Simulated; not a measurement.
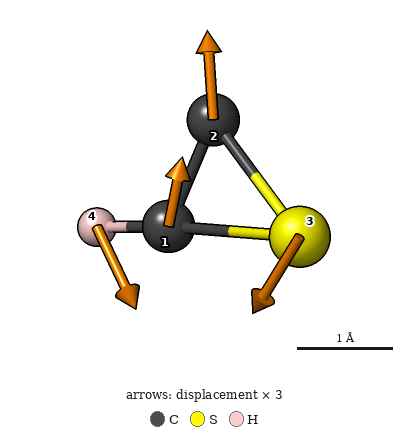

This is a relaxation of C2HS (charge −1). The starting structure is drawn; orange arrows show the displacements, magnified 3 times. The two geometries are superimposed by the best rigid fit.

Style: ball-and-stick. Shown from a free direction.

The run was meant to prepare an end point of a later path (hydrogen shift) calculation, from a guessed geometry; whether the relaxed structure still is that end point isn't judged here.

Method: RKS PBE0-D4/cc-pVDZ. Settings: no spin polarisation; force threshold 0.02 eV/Å; at most 50 steps.

**What did the optimiser do to the structure, and how much energy did it gain?**

The energy falls by 121.1 kJ/mol in 8 geometry steps. Largest force component: 1.8 eV/Å at the start, 0.00076 eV/Å at the end. The largest moves after the best rigid fit, 0.36 Å, are those of S3 and H4. Largest moves by element: H 0.36 Å, S 0.36 Å, C 0.32 Å. Among the contacts that change: C2–S3 1.831 → 2.160 Å, C1–S3 2.004 → 1.817 Å, C1–C2 1.295 → 1.310 Å. Bond angles that change, for instance: S3–C1–H4 176.5° → 129.7°, C2–C1–H4 120.3° → 144.6°, C2–C1–S3 63.2° → 85.8°. The run took 12 s on 1 thread of Arm Neoverse V1, on a shared host, peak memory 0.1 GiB.
